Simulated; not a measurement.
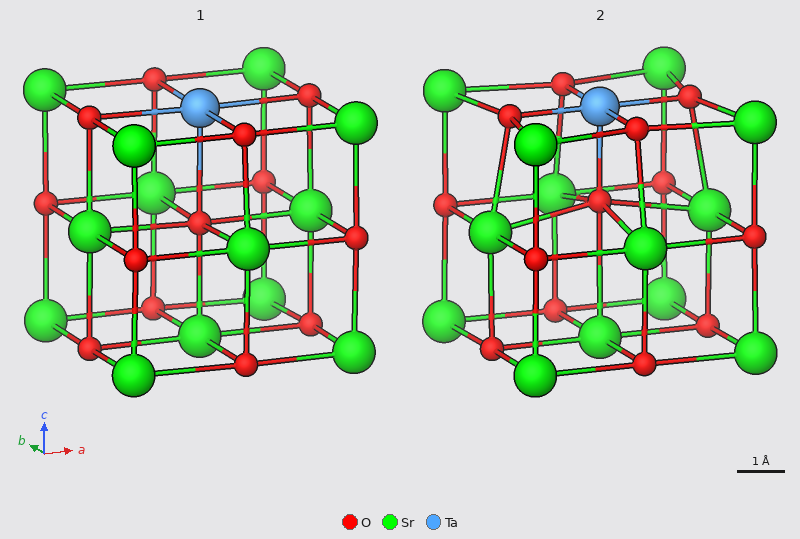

Two geometries of a defect cell of composition O32Sr31Ta (cell charge +1), drawn at one scale. One is the start of a relaxation, the other its converged end. Style: ball-and-stick. Shown: the atoms within 5.0 Å of the atom that moves most (axes of the cell of the calculation (origin shifted)), slightly off an axis.

The calculation used DFT, PBEsol, PAW, plane waves. (plane-wave cutoff 420 eV; k-point mesh 1 × 1 × 1; mesh shifted by (0.25, 0.25, 0.25); no spin polarisation; atoms relaxed in a fixed cell; force threshold 0.03 eV/Å; at most 80 steps)

Q: Which of the two is the end point?

A: Structure 2 is the relaxed one. An O atom moves most: 0.50 Å along +c. By element the largest moves are O 0.50 Å, Sr 0.06 Å, Ta 0.03 Å. The cell doesn't change. Among the contacts that change: O–Sr 2.500 → 3.025 Å, O–Ta 2.572 → 2.099 Å, O–Ta 2.549 → 2.084 Å, O–Ta 2.521 → 2.084 Å. Among the angles between lasting bonds that change: Sr–O–Sr 177.5° → 159.6°, Sr–O–Sr 177.1° → 159.9°, Sr–O–Sr 92.1° → 79.6°. The energy falls by 3.418 eV per cell of the calculation in 6 geometry steps. The largest force component goes from 2.3 to 0.024 eV/Å. The run took 7.1 s on 1 × NVIDIA GB200 with 8 threads of Arm Neoverse-V2, peak memory 1.9 GiB.

Limits of the set-up: the cell is charged, on a uniform background, and energies carry no finite-size correction.
